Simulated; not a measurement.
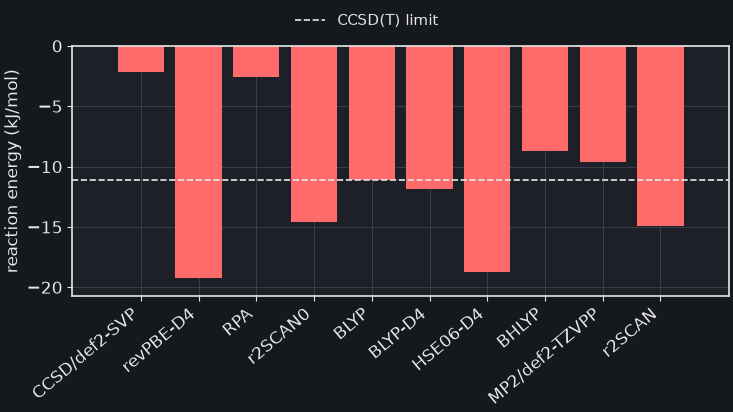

Electronic reaction energy of AlSiNH₅F (F[SiH2][NH][AlH2]) + CH₅NS (NCS) → CH₆AlNS (NC[S][AlH2]) + SiNH₄F (N[SiH2]F) (SMILES in brackets) at several levels (functionals in def2-TZVPP unless a basis is named), isolated molecules at PBE0-D4 triple-zeta geometries, minima by their frequencies, no zero-point or thermal terms. The line is frozen-core CCSD(T) at the basis limit (MP2 extrapolated from triple and quadruple zeta, plus CCSD(T) less MP2 in a smaller set). RPA holds a correlation term that converges slowly with the basis, so part of the distance to the limit is basis error. No dispersion term is added to r2SCAN0, BLYP, BHLYP and r2SCAN. The distance of CCSD/def2-SVP and MP2/def2-TZVPP to the limit includes basis error.

### What do zero-point energy and temperature add?

Zero-point change 6.1 kJ/mol; at 298.15 K and 1 bar the CCSD(T) limit plus thermal terms gives an enthalpy of reaction of −4.7 and a free energy of −5.2 kJ/mol (harmonic PBE0-D4 modes, ideal gas).

### Which level comes closest to the line (CCSD(T) limit), and which misses most?

Closest BLYP (−11.1 kJ/mol), against −11.1 kJ/mol; farthest CCSD/def2-SVP (−2.2 kJ/mol).

Note: one conformer of each flexible molecule.
